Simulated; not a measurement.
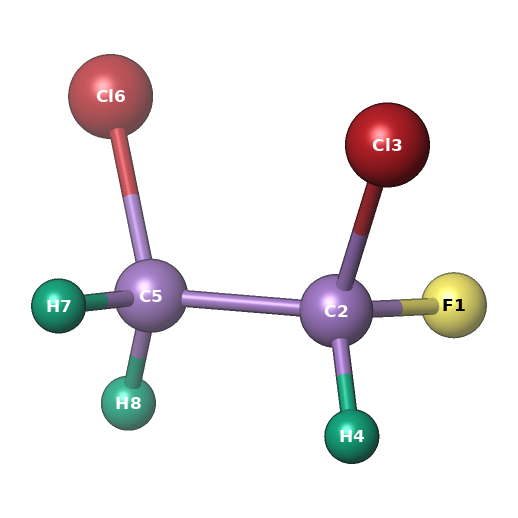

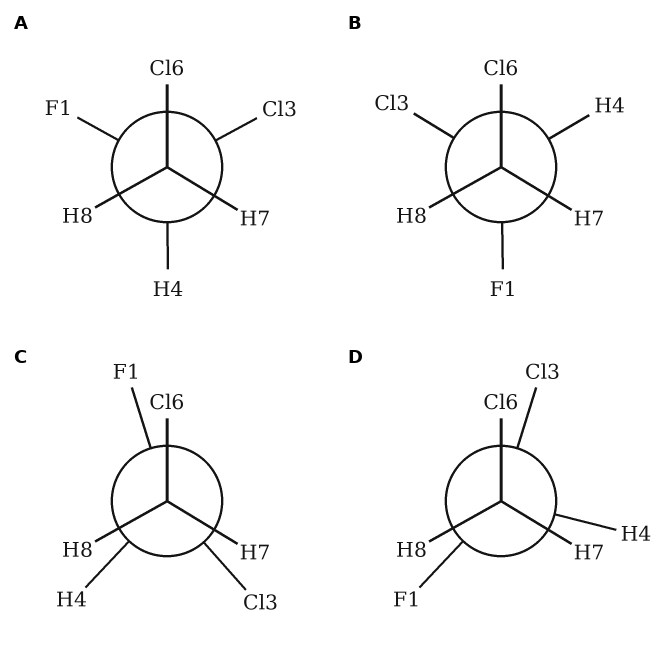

Atoms fade into the background with distance from the viewer. Bonds that would overlap in a projection are set slightly apart. The geometry was computed by an optimisation with PBE0-D4/def2-TZVP.

Which Newman projection shows the view along C5–C2, with C5 in front?

A. The torsion angle Cl6–C5–C2–Cl3 is 62°, synclinal (gauche).

Timing: the PBE0-D4/def2-TZVP run behind this (8 atoms in its input) took 14 s of wall time on 4 threads of AMD EPYC 9R45. The host was shared with other jobs. The program was a development build.
